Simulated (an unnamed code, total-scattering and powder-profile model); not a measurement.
**Local structure from G(r)**

The sample is crystalline HgMo3. Simulated PDF in the usual small-box form: Gaussian pair peaks weighted by bi bj/⟨b⟩² (atomic numbers for X-rays), the baseline −4πρ₀r, resolution damping and a Fourier cut at Qmax. Settings: neutron weights, Uiso Hg 0.0019, Mo 0.0026 Å², Qmax 30 Å⁻¹, Qdamp 0.006 Å⁻¹, Qbroad 0.017 Å⁻¹, δ₂ 2 Å², r up to 15.0 Å.

r in Å, G in Å⁻²: 1.00 -0.8, 1.20 -0.9, 1.40 -1.1, 1.60 -1.2, 1.80 -1.4, 2.00 -1.5, 2.20 -1.6, 2.40 -1.6, 2.60 -1.5, 2.80 18.0, 3.00 -2.4, 3.20 -3.2, 3.40 -3.1, 3.60 -3.0, 3.80 -3.0, 4.00 6.2, 4.20 -3.3, 4.40 -3.4, 4.60 -3.4, 4.80 0.8, 5.00 13.8, 5.20 -2.8, 5.40 -3.1, 5.60 2.0, 5.80 0.0, 6.00 -4.3, 6.20 -3.8, 6.40 13.9, 6.60 -4.8, 6.80 -5.1, 7.00 1.4, 7.20 -5.8, 7.40 -0.2, 7.60 16.3, 7.80 -5.7, 8.00 -2.7, 8.20 -6.5, 8.40 -4.0, 8.60 9.4, 8.80 -6.6, 9.00 10.3, 9.20 -6.8, 9.40 4.9, 9.60 -6.2, 9.80 3.7, 10.00 -5.4, 10.20 18.6, 10.40 -2.7, 10.60 -8.4, 10.80 -8.4, 11.00 13.6, 11.20 -8.3, 11.40 -2.7, 11.60 -5.7, 11.80 6.3, 12.00 -0.1, 12.20 -6.2, 12.40 21.2, 12.60 -7.7, 12.80 -2.6, 13.00 6.4, 13.20 -8.0, 13.40 -1.4, 13.60 4.4, 13.80 -8.5, 14.00 -8.1, 14.20 17.6, 14.40 -7.3, 14.60 -6.0, 14.80 23.0, 15.00 2.5

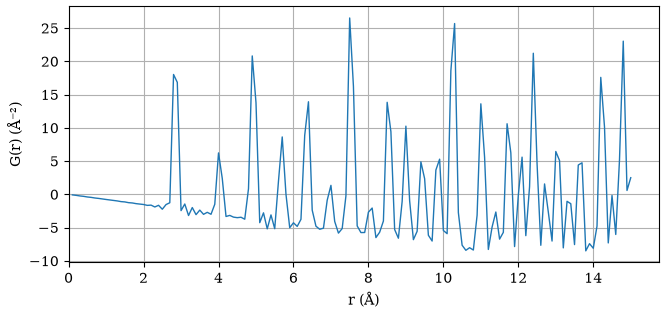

**Question.** Assign the peaks at low r and give the coordination.

| maximum (Å) | G (Å⁻²) | heaviest pairs near it |
| --- | --- | --- |
| 2.85 | 23.0 | Hg–Mo 2.846 Å, 12 per Hg on average; Mo–Mo 2.846 Å, 8 per Mo on average |
| 4.02 | 6.6 | Hg–Hg 4.025 Å, 6 per Hg on average; Mo–Mo 4.025 Å, 6 per Mo on average |

Weights bi bj/⟨b⟩² an atom pair: Hg–Hg 2.39, Hg–Mo 1.26, Mo–Mo 0.67.

Below the shortest distance G follows −4πρ₀r with ρ₀ = 0.0613 Å⁻³, a slope of -0.771 Å⁻³. The cut at Qmax adds ripples of period 2π/Qmax = 0.21 Å.

The structure:

Space group Pm-3m (no. 221), a = 4.0254 Å.

| site | atom | x | y | z |
| --- | --- | --- | --- | --- |
| 1a | Hg | 0 | 0 | 0 |
| 3c | Mo | 1/2 | 1/2 | 0 |

A made-up structure: cell and coordinates come from a r2SCAN relaxation of a made-up starting structure.

The run (unnamed code, cell relaxation, r2SCAN, HgMo3, 4 atoms, k-mesh 7×7×7, cutoff 500 eV) took 7.9 s on 4 threads of Arm Neoverse V2, shared host.

[A formula made up here can match a known compound.]
